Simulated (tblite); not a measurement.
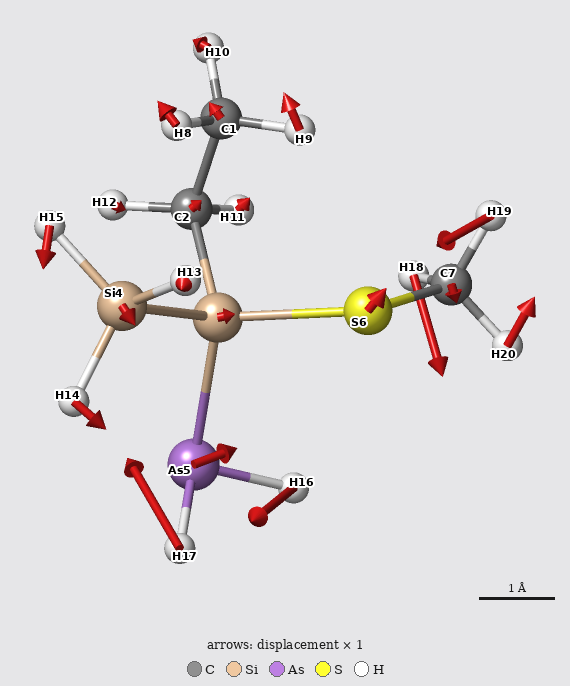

This is a relaxation of C$_{3}$H$_{13}$AsSSi$_{2}$. The starting structure is drawn; red arrows show the displacements, at their true length. The two geometries are superimposed by the best rigid fit.

A ball-and-stick model, seen at a tilt.

Level of theory: GFN2-xTB geometry optimisation, gas phase (tblite 0.8.0). 

> Atoms of which element are displaced furthest, and by how much?

Hydrogen: up to 1.91 Å, against 0.73 Å for arsenic.

> What did the optimiser do to the structure, and how much energy did it gain?

The energy falls by 1.095 eV in 179 geometry steps. The largest move after the best rigid fit is that of an H atom, 1.91 Å. Largest moves by element: H 1.91 Å, As 0.73 Å, S 0.41 Å, Si 0.34 Å, C 0.28 Å. Near-neighbour distances that change, for instance: Si–Si 2.249 → 2.342 Å, As–H 1.568 → 1.498 Å, As–Si 2.307 → 2.375 Å, C–Si 1.865 → 1.928 Å. Among the angles between lasting bonds that change: Si–As–H 107.4° → 89.5°, H–As–H 106.3° → 89.8°, Si–As–H 106.5° → 91.5°. Among other motions, groups turn about C–S by about 55°, S–Si by about 30°.

The GFN2-xTB geometry optimisation behind this (20 atoms in its input) took 6.8 s of wall time on one thread of Intel Xeon at 2.5 GHz, with a peak memory of 0.18 GiB. The host was shared with other jobs.
